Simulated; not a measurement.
# PbF2 (model cell, started as rutile): following an unstable mode, part 2 of 2

Which phase does PbF2 (model cell, started as rutile) fall into along its unstable mode, and how much energy does it gain?

DFT PBEsol, scalar-relativistic, plane waves, PAW.

So far. Step 4 (The mode frozen in, largest atomic shift 0.22 Å): The run ends at a pressure of -0.25 GPa, with forces up to 0.16 eV/Å. Step 5 (Energy along the mode, all amplitudes (two of the runs …): The lowest of the steps tried is at 0.22 Å, 1.93 meV/atom below the parent; the bottom of the well need not coincide with a step.

The structure was built from a prototype and need not be the compound's stable phase.

## 6. Relaxing from the distorted cell

Starting from the lowest point found, all atoms and the cell are let go, so that strain and other modes of the same symmetry can join in.

Input file input.yaml:

```yaml
crystal:
  lattice:
    - [5.5955789177, 0.0, 0.0]
    - [0.0, 5.5955789177, 0.0]
    - [0.0, 0.0, 7.7761009538]
  atoms:
    - { symbol: Pb, position: [-0.0066491173, 0.0066491173, 0.0] }
    - { symbol: Pb, position: [0.0066491173, -0.0066491173, 0.5] }
    - { symbol: Pb, position: [0.5, 0.5, 0.25] }
    - { symbol: Pb, position: [0.5, 0.5, 0.75] }
    - { symbol: F, position: [0.3270455334, 0.2884159886, 0.0] }
    - { symbol: F, position: [0.2884159886, 0.3270455334, 0.5] }
    - { symbol: F, position: [0.7115840114, 0.6729544666, 0.0] }
    - { symbol: F, position: [0.6729544666, 0.7115840114, 0.5] }
    - { symbol: F, position: [0.807730761, 0.192269239, 0.2782918138] }
    - { symbol: F, position: [0.807730761, 0.192269239, 0.7217081862] }
    - { symbol: F, position: [0.192269239, 0.807730761, 0.2217081862] }
    - { symbol: F, position: [0.192269239, 0.807730761, 0.7782918138] }
kpoints:
  mp_grid: { grid: [4, 4, 4] }
hamiltonian:
  xc: pbesol
scf:
  occupations: { method: fixed }
output:
  forces: true
  stress: true
  eigenvalues: true
relax:
  adjacent_minimum: "off"
  f_tol: 0.002
  max_steps: 120
  cell: { stress_tol: 0.03 }
```

Command:

```sh
dft run input.yaml --threads 8 --pin off --max-ram 14336MiB --backend cpu --events-out ev --progress --plain --runs-dir out
```

Numbers of over 12 decimals in the logs are rounded to 6 here.

Log:

```text
[...]
Crystal: 12 atoms, lattice volume = 243.474 Å³
Basis set: ecut = 420 eV, 4773 PW (Γ), exchange–correlation on 80×80×108 points (8 copies of the dense FFT grid, shifted against one another)
Bands: 68, of which v1, the nominal top of the filled ones, is band 56 counted from 1 (55 counted from 0)
Symmetry: 8 space group operations
[...]
k-points: 21 of 64
[...]
SCF iter   1: F=—  HF=-53428.140432 eV  |F-HF|=—  |Δ(HF+E_count)|=         —  Δρ=1.21e-2  dr2=2.38e-1  ethr=1.77e-3  ⟨swp⟩=5.0  Hψ=4611  notcnv=0  defer=195
[...]
SCF iter   8: F=-53428.084831 eV  HF=-53428.084831 eV  |F-HF|=2.60e-8  |Δ(HF+E_count)|=   3.96e-7  Δρ=2.02e-6  dr2=1.36e-8  ethr=8.93e-11  ⟨swp⟩=11.7  Hψ=7488  notcnv=0
SCF 1 converged in 8 iterations: F = -53428.084831 eV  dr2 = 1.36e-8
[...]
relax step   1: F+E_penalty+E_count = -53428.08483110 eV  Δ(F+E_penalty+E_count) = +0.000e0 eV  max|allowed force component| = 1.100e-1 eV/Å  Δτ_max = 0.0000 Å  P = -0.250 GPa  Ω = 243.474 Å³  (8 SCF iters, dr2 threshold 1.00e-7 eV, accepted)
Crystal: 12 atoms, lattice volume = 240.164 Å³
Basis set: ecut = 420 eV, 4703 PW (Γ), exchange–correlation on 80×80×108 points (8 copies of the dense FFT grid, shifted against one another)
[...]
iter 1 solved again at ethr=4.64e-5 eV; its pass at ethr=3.10e-3 eV (dr2=5.20e-2 eV) is discarded
[...]
SCF iter   7: F=-53428.111451 eV  HF=-53428.111451 eV  |F-HF|=6.93e-8  |Δ(HF+E_count)|=   1.41e-6  Δρ=1.02e-5  dr2=1.67e-7  ethr=6.75e-10  ⟨swp⟩=11.4  Hψ=7745  notcnv=0
the search or the solves at the SCF's close seem to have found levels that the self-consistency loop had missed (the run counts 1). By its estimate they hold under 1e-12 electrons; where the run keeps them, the occupations were computed again with them
SCF 2 converged in 7 iterations: F = -53428.111451 eV  dr2 = 1.67e-7
[...]
relax step   2: F+E_penalty+E_count = -53428.11145091 eV  Δ(F+E_penalty+E_count) = -2.662e-2 eV  max|allowed force component| = 4.949e-2 eV/Å  Δτ_max = 0.0603 Å  P = +0.086 GPa  Ω = 240.164 Å³  energy of the carried Pulay correction = +8.933e-3 eV  (7 SCF iters, dr2 threshold 7.56e-7 eV, accepted)
Crystal: 12 atoms, lattice volume = 237.319 Å³
Basis set: ecut = 420 eV, 4607 PW (Γ), exchange–correlation on 80×80×108 points (8 copies of the dense FFT grid, shifted against one another)
[...]
SCF iter   8: F=-53428.131155 eV  HF=-53428.131155 eV  |F-HF|=6.08e-8  |Δ(HF+E_count)|=   5.28e-7  Δρ=3.29e-6  dr2=3.54e-8  ethr=1.37e-10  ⟨swp⟩=12.0  Hψ=7828  notcnv=0
SCF 3 converged in 8 iterations: F = -53428.131155 eV  dr2 = 3.54e-8
relax step   3: F+E_penalty+E_count = -53428.13115542 eV  Δ(F+E_penalty+E_count) = -1.970e-2 eV  max|allowed force component| = 3.368e-2 eV/Å  Δτ_max = 0.0807 Å  P = -0.105 GPa  Ω = 237.319 Å³  energy of the carried Pulay correction = +1.671e-2 eV  (8 SCF iters, dr2 threshold 1.53e-7 eV, accepted)
[... from here on, the SCF cycles and remarks between the steps are left out ...]
relax step   4: F+E_penalty+E_count = -53428.13397247 eV  Δ(F+E_penalty+E_count) = -2.817e-3 eV  max|allowed force component| = 2.784e-2 eV/Å  Δτ_max = 0.0111 Å  P = -0.046 GPa  Ω = 236.642 Å³  energy of the carried Pulay correction = +1.858e-2 eV  (7 SCF iters, dr2 threshold 7.09e-8 eV, accepted)
relax step   5: F+E_penalty+E_count = -53428.13536256 eV  Δ(F+E_penalty+E_count) = -1.390e-3 eV  max|allowed force component| = 3.678e-3 eV/Å  Δτ_max = 0.0123 Å  P = -0.016 GPa  Ω = 236.435 Å³  energy of the carried Pulay correction = +1.915e-2 eV  (7 SCF iters, dr2 threshold 4.85e-8 eV, accepted)
relax step   6: F+E_penalty+E_count = -53428.13591856 eV  Δ(F+E_penalty+E_count) = -5.560e-4 eV  max|allowed force component| = 1.848e-3 eV/Å  Δτ_max = 0.0039 Å  P = +0.008 GPa  Ω = 236.240 Å³  energy of the carried Pulay correction = +1.969e-2 eV  (8 SCF iters, dr2 threshold 8.45e-10 eV, accepted)
relax step   7: F+E_penalty+E_count = -53428.12146436 eV  Δ(F+E_penalty+E_count) = +1.445e-2 eV  max|allowed force component| = 1.790e-3 eV/Å  Δτ_max = 0.0000 Å  P = -0.124 GPa  Ω = 236.240 Å³  stress off target by 1.81e-1 GPa  SCF on the basis re-selected at this cell (its energy is not comparable with the rows above)  (7 SCF iters)
relax step   8: F+E_penalty+E_count = -53428.12689741 eV  Δ(F+E_penalty+E_count) = -5.433e-3 eV  max|allowed force component| = 3.232e-3 eV/Å  Δτ_max = 0.0136 Å  P = +0.032 GPa  Ω = 234.713 Å³  energy of the carried Pulay correction = +4.304e-3 eV  (8 SCF iters, dr2 threshold 8.15e-8 eV, accepted)
relax step   9: F+E_penalty+E_count = -53428.12677364 eV  Δ(F+E_penalty+E_count) = +1.238e-4 eV  max|allowed force component| = 4.277e-3 eV/Å  Δτ_max = 0.0044 Å  P = -0.040 GPa  Ω = 234.761 Å³  energy of the carried Pulay correction = +4.184e-3 eV  (7 SCF iters, dr2 threshold 5.07e-9 eV, rejected (line search))
relax step  10: F+E_penalty+E_count = -53428.12684063 eV  Δ(F+E_penalty+E_count) = +5.678e-5 eV  max|allowed force component| = 2.276e-4 eV/Å  Δτ_max = 0.0020 Å  P = +0.000 GPa  Ω = 234.745 Å³  energy of the carried Pulay correction = +4.219e-3 eV  (9 SCF iters, accepted)
relax step  11: F+E_penalty+E_count = -53428.12316120 eV  Δ(F+E_penalty+E_count) = +3.679e-3 eV  max|allowed force component| = 2.422e-4 eV/Å  Δτ_max = 0.0000 Å  P = -0.020 GPa  Ω = 234.745 Å³  stress off target by 3.54e-2 GPa  SCF on the basis re-selected at this cell (its energy is not comparable with the rows above)  (5 SCF iters)
relax step  12: F+E_penalty+E_count = -53428.12412127 eV  Δ(F+E_penalty+E_count) = -9.601e-4 eV  max|allowed force component| = 3.956e-4 eV/Å  Δτ_max = 0.0036 Å  P = -0.002 GPa  Ω = 234.428 Å³  energy of the carried Pulay correction = +8.960e-4 eV  (8 SCF iters, dr2 threshold 3.14e-9 eV, accepted)
[...]
SCF iter   5: F=-53428.123214 eV  HF=-53428.123214 eV  |F-HF|=2.91e-11  |Δ(HF+E_count)|=  1.46e-11  Δρ=9.82e-8  dr2=1.42e-11  ethr=1.00e-12  ⟨swp⟩=12.4  Hψ=7931  notcnv=0
SCF 13 converged in 5 iterations: F = -53428.123214 eV  dr2 = 1.42e-11
relax step  13: F+E_penalty+E_count = -53428.12321382 eV  Δ(F+E_penalty+E_count) = +9.075e-4 eV  max|allowed force component| = 3.991e-4 eV/Å  Δτ_max = 0.0000 Å  P = -0.005 GPa  Ω = 234.428 Å³  stress off target by 8.86e-3 GPa  SCF on the basis re-selected at this cell (its energy is not comparable with the rows above)  (5 SCF iters)
[...]
SCF converged after 5 iterations
Free energy (F): -53428.123214 eV
[...]
Internal energy: -53428.123214 eV  (E = F + TS)
E sigma→0 (E₀):  -53428.123214 eV
Fermi energy:    3.906167 eV
[...]
--- Forces (eV/Å), atoms counted from 1 ---
  atom   1  Pb     0.00007323    -0.00007323     0.00000000
  atom   2  Pb    -0.00007323     0.00007323     0.00000000
  atom   3  Pb     0.00000000     0.00000000     0.00000000
  atom   4  Pb     0.00000000     0.00000000     0.00000000
  atom   5  F     -0.00028314    -0.00039905     0.00000000
  atom   6  F     -0.00039905    -0.00028314     0.00000000
  atom   7  F      0.00039905     0.00028314     0.00000000
  atom   8  F      0.00028314     0.00039905     0.00000000
  atom   9  F      0.00025463    -0.00025463    -0.00018926
  atom  10  F      0.00025463    -0.00025463     0.00018926
  atom  11  F     -0.00025463     0.00025463     0.00018926
  atom  12  F     -0.00025463     0.00025463    -0.00018926
  max |Σ_I F_I| component: 1.84e-18 eV/Å
--- Stress (GPa, compression-positive) ---
       -0.008390       0.000467       0.000000
        0.000467      -0.008390       0.000000
        0.000000       0.000000       0.002050
  P = ⅓ Tr σ = -0.0049 GPa (-0.049 kbar)
--- Band table (eV; the first three rows and the last of 21) ---
  k-point 0: bands = [... 52 lower, 1.9724, 3.3771, 3.6405, 3.8366, 7.8509, 8.3036, 9.3777, 9.3791, ... 8 higher]
  k-point 1: bands = [... 52 lower, 1.9447, 3.0167, 3.8122, 3.8735, 8.1032, 8.5208, 9.3669, 9.4794, ... 8 higher]
  k-point 2: bands = [... 52 lower, 2.3858, 2.3858, 3.9062, 3.9062, 8.7346, 8.7346, 9.0897, 9.0897, ... 8 higher]
  k-point 20: bands = [... 52 lower, 3.1094, 3.1094, 3.2350, 3.2350, 8.3488, 8.3488, 8.4345, 8.4345, ... 8 higher]
--- Relaxed structure (10 steps of the walk, 9 accepted, 3 SCFs on fresh bases) ---
  F+E_penalty+E_count = -53428.12321382 eV   max|allowed force component| = 3.991e-4 eV/Å   (the final SCF, on the basis selected at the relaxed cell)
  cell:  # Å, volume = 234.4283 Å³
    - [5.453457, 0.00772721, 0.0]
    - [0.00772721, 5.453457, 0.0]
    - [0.0, 0.0, 7.882559]
  atoms:
    - { symbol: Pb, position: [-0.026074, 0.026074, 0] }
    - { symbol: Pb, position: [0.026074, -0.026074, 0.5] }
    - { symbol: Pb, position: [0.5, 0.5, 0.25] }
    - { symbol: Pb, position: [0.5, 0.5, 0.75] }
    - { symbol: F, position: [0.341962, 0.274644, 0] }
    - { symbol: F, position: [0.274644, 0.341962, 0.5] }
    - { symbol: F, position: [0.725356, 0.658038, 0] }
    - { symbol: F, position: [0.658038, 0.725356, 0.5] }
    - { symbol: F, position: [0.812261, 0.187739, 0.290900] }
    - { symbol: F, position: [0.812261, 0.187739, 0.709100] }
    - { symbol: F, position: [0.187739, 0.812261, 0.209100] }
    - { symbol: F, position: [0.187739, 0.812261, 0.790900] }
```

The job ended after 37 s (8 threads of Arm Neoverse V2, shared host; peak memory 1.1 GiB; 4.7 min of CPU time).

Relaxation path:

| step | energy less that of the first step (eV) | largest force component (eV/Å) | pressure (GPa) | volume (Å³) |
| --- | --- | --- | --- | --- |
| 1 | 0.0000 | 0.1100 | -0.25 | 243.47 |
| 2 | -0.0266 | 0.0495 | 0.09 | 240.16 |
| 3 | -0.0463 | 0.0337 | -0.10 | 237.32 |
| 4 | -0.0491 | 0.0278 | -0.05 | 236.64 |
| 5 | -0.0505 | 0.0037 | -0.02 | 236.43 |
| 6 | -0.0511 | 0.0018 | 0.01 | 236.24 |
| 7* | -0.0366 | 0.0018 | -0.12 | 236.24 |
| 8 | -0.0421 | 0.0032 | 0.03 | 234.71 |
| 9 | -0.0419 | 0.0043 | -0.04 | 234.76 |
| 10 | -0.0420 | 0.0002 | 0.00 | 234.74 |
| 11* | -0.0383 | 0.0002 | -0.02 | 234.74 |
| 12 | -0.0393 | 0.0004 | 0.00 | 234.43 |
| 13* | -0.0384 | 0.0004 | 0.00 | 234.43 |

Relaxation steps marked * repeat the geometry before them on a plane-wave basis chosen anew for their cell, so energy and pressure can jump there. Relaxation step 9 was tried and not accepted.

Forces are held to the 8 operations that the run works with; a distortion that breaks them can't arise in this run.

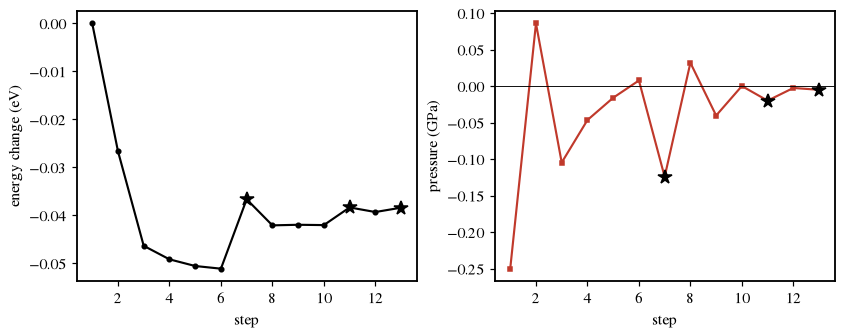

Energy and pressure along the relaxation. Stars mark steps on a basis chosen anew.

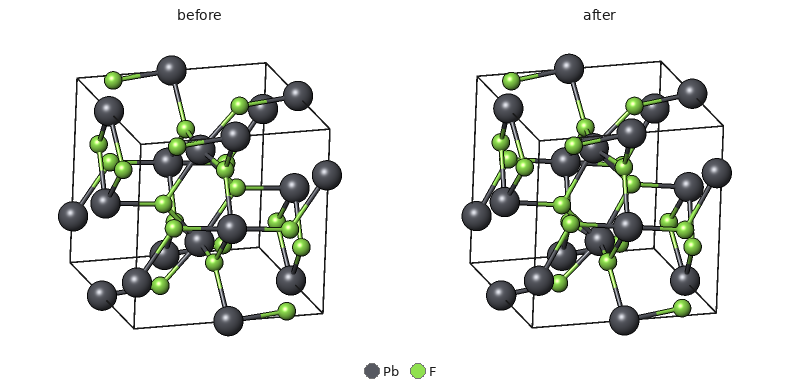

Before and after, at one scale.

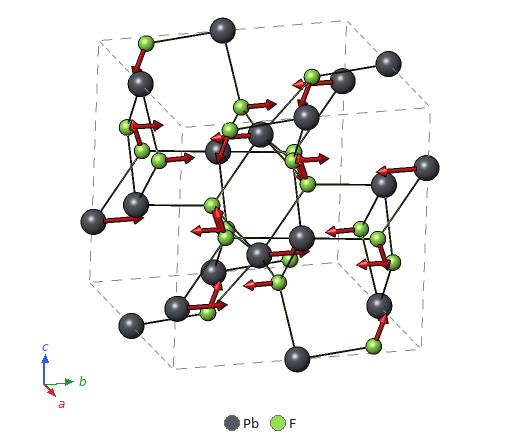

Displacements in the relaxation, exaggerated, measured against the changing cell; the longest in the cell stands for 0.15 Å. Some periodic images of atoms are drawn too.

| conventional cell, symmetrised | before | after | change |
| --- | --- | --- | --- |
| a (Å) | 7.913 | 7.723 | -2.4 % |
| b (Å) | 7.913 | 7.701 | -2.7 % |
| c (Å) | 7.776 | 7.883 | +1.4 % |
| volume (Å³/atom) | 20.29 | 19.54 | -3.7 % |

The atoms that moved most (Å, as changes of fractional coordinates times the final cell):

| atom | dx | dy | dz | length |
| --- | --- | --- | --- | --- |
| Pb1 | -0.106 | 0.106 | 0.000 | 0.150 |
| Pb2 | 0.106 | -0.106 | 0.000 | 0.150 |
| F6 | -0.075 | 0.081 | 0.000 | 0.111 |
| F5 | 0.081 | -0.075 | 0.000 | 0.111 |
| F7 | 0.075 | -0.081 | 0.000 | 0.111 |
| F8 | -0.081 | 0.075 | 0.000 | 0.111 |
| F11 | -0.025 | 0.025 | -0.099 | 0.105 |
| F9 | 0.025 | -0.025 | 0.099 | 0.105 |

The relaxed structure:

```
Pb F
1.0
     5.45346    0.00773    0.00000
     0.00773    5.45346    0.00000
     0.00000    0.00000    7.88256
Pb F
4 8
Direct
  0.97393 0.02607 0.00000
  0.02607 0.97393 0.50000
  0.50000 0.50000 0.25000
  0.50000 0.50000 0.75000
  0.34196 0.27464 0.00000
  0.27464 0.34196 0.50000
  0.72536 0.65804 0.00000
  0.65804 0.72536 0.50000
  0.81226 0.18774 0.29090
  0.81226 0.18774 0.70910
  0.18774 0.81226 0.20910
  0.18774 0.81226 0.79090
```

Numbers from this step:

```
pressure          : -0.004910 GPa
gap on the k-mesh : 3.716 eV
volume per atom   : 19.54 Å³
```

The distorted start has space group Cmcm; the relaxation ends in Cmcm.

## 7. What came out

| Property | Result |
| --- | --- |
| unstable mode of the parent | q = (0, 0, -0.5), 60i cm⁻¹ |
| depth at the lowest point sampled | 1.93 meV/atom |
| largest atomic shift at that point | 0.22 Å |
| space group reached (within 0.01 Å) | Cmcm |
| energy gained over the parent (first relaxation, on the mesh of the frozen mode) | 5.13 meV/atom |
| volume per atom, phase reached | 19.5 Å³ |
| gap on the k-mesh, phase reached | 3.72 eV |

In words: Along this mode the structure falls into Cmcm, 5.13 meV/atom below the parent. At the parent's cell the well is 1.934 meV/atom deep on the steps tried, with its lowest point at a shift of 0.22 Å. Relaxing atoms and cell changes the gain by +3.20 meV/atom against the lowest step (energies at zero smearing). Most of the total comes from this relaxation. The modes of the phase reached were not computed on this path. Of the 3 patterns followed to their end from this parent, this one ends 13.5 meV/atom above the lowest, P4_12_12. Each path keeps the symmetry of its pattern, so a lower phase may lie along a pattern not tried. The q mesh is too sparse to interpolate, so only the solved wavevectors are given. The program warns that the interpolation holds no quadrupole term, so branches close to Γ can be off in this crystal. Spin-orbit coupling is left out, which can matter for the heavy elements here. The starting cell was built on a prototype and not taken from a measurement, so the phase need not exist.

[Logs are printed without paths, hosts, clocks, repeated set-up lines and the standing remarks that a program may print on its own settings, such as how far it seeks lower states.]

[Hosts, paths, dates, database ids (printed as entryN), source tags and the programs' standing remarks are cut or masked in the printed files.]
